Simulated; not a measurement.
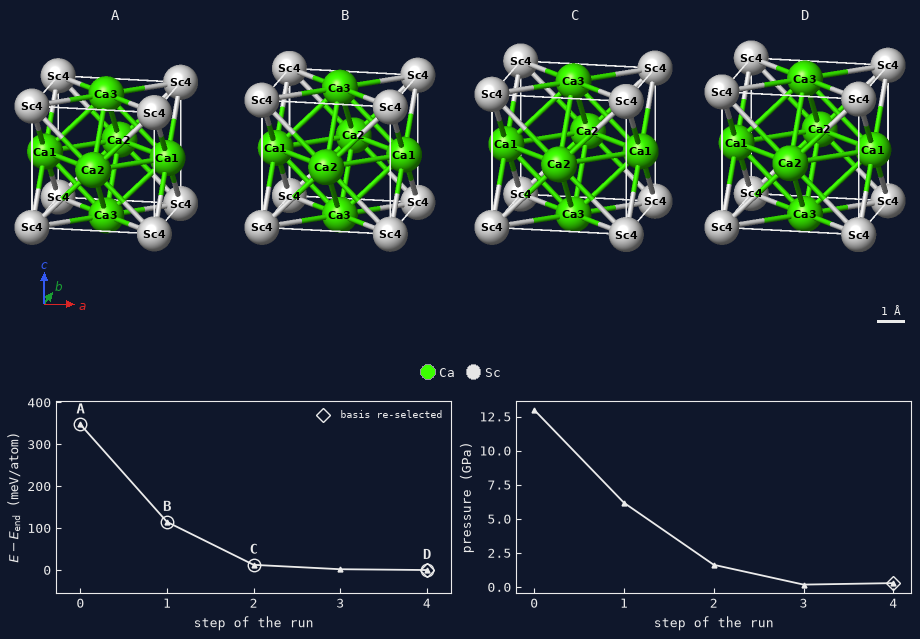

Frames of a relaxation of solid Ca3Sc (a generated structure, set up in Pm-3m) (coarse preliminary run), marked on the history of the run. A ball-and-stick model of the cell of the calculation, seen slightly off an axis.

All numbers below come from DFT PBE, scalar-relativistic, plane waves, PAW.

The input:
```yaml
crystal:
  lattice:
    - [4.71052519, 0.0, 0.0]
    - [0.0, 4.71052519, 0.0]
    - [0.0, 0.0, 4.71052519]
  atoms:
    - { symbol: Ca, position: [0.0, 0.5, 0.5] }
    - { symbol: Ca, position: [0.5, 0.0, 0.5] }
    - { symbol: Ca, position: [0.5, 0.5, 0.0] }
    - { symbol: Sc, position: [0.0, 0.0, 0.0] }
basis:
  ecutwfc: 420
kpoints:
  mp_grid: { grid: [4, 4, 4] }
hamiltonian:
  xc: pbe
scf:
  occupations: { method: gaussian, width: 0.1 }
  lower_state_search: "off"
output:
  forces: true
  stress: true
  eigenvalues: true
relax:
  adjacent_minimum: "off"
  f_tol: 0.04
  max_steps: 70
  cell: { stress_tol: 0.4 }
```

Launched with:
```bash
dft run input.yaml --threads 1 --pin off --max-ram 2048MiB --backend cpu --events-out ev --progress --plain --runs-dir out
```

Describe the path.

The energy falls by 347 meV per atom in 3 accepted moves (4 points after the start). All forces vanish by symmetry, so only the cell relaxes. The pressure goes from 12.99 to 0.29 GPa. At 1 point the geometry stayed and the basis and grid were re-selected for the new cell (energy shift of 1.9 meV per atom at most each time). The atoms keep their places relative to the cell (all moves are under 0.005 Å). The drawn cell changes as follows: a = b = c 4.711 → 5.263 Å (+11.7 %); the volume changes by +39.5 %. Some distances before and after: Ca1–Sc4 3.331 → 3.722 Å, Ca1–Ca2 3.331 → 3.722 Å. The space group stays Pm-3m (No. 221). The run took 8.1 s on 1 thread of Intel(R) Xeon(R) Platinum 8488C (Sapphire Rapids), with other jobs on the host, peak memory 0.45 GiB. Energy changes below include the shifts from bases selected anew. From step 0 to 1: volume +15.3 %, energy −233 meV per atom. From step 1 to 2: volume +14.6 %, energy −102 meV per atom. From step 2 to 4: volume +5.5 %, energy −12.4 meV per atom.

```json
{"step": "0", "E − E(0), meV/atom": "0.00", "pressure, GPa": "12.99", "volume, Å³/atom": "26.131", "note": ""}
{"step": "1", "E − E(0), meV/atom": "-232.60", "pressure, GPa": "6.18", "volume, Å³/atom": "30.141", "note": ""}
{"step": "2", "E − E(0), meV/atom": "-335.03", "pressure, GPa": "1.63", "volume, Å³/atom": "34.543", "note": ""}
{"step": "3", "E − E(0), meV/atom": "-345.50", "pressure, GPa": "0.18", "volume, Å³/atom": "36.452", "note": ""}
{"step": "4", "E − E(0), meV/atom": "-347.44", "pressure, GPa": "0.29", "volume, Å³/atom": "36.452", "note": "same geometry, new basis"}
```
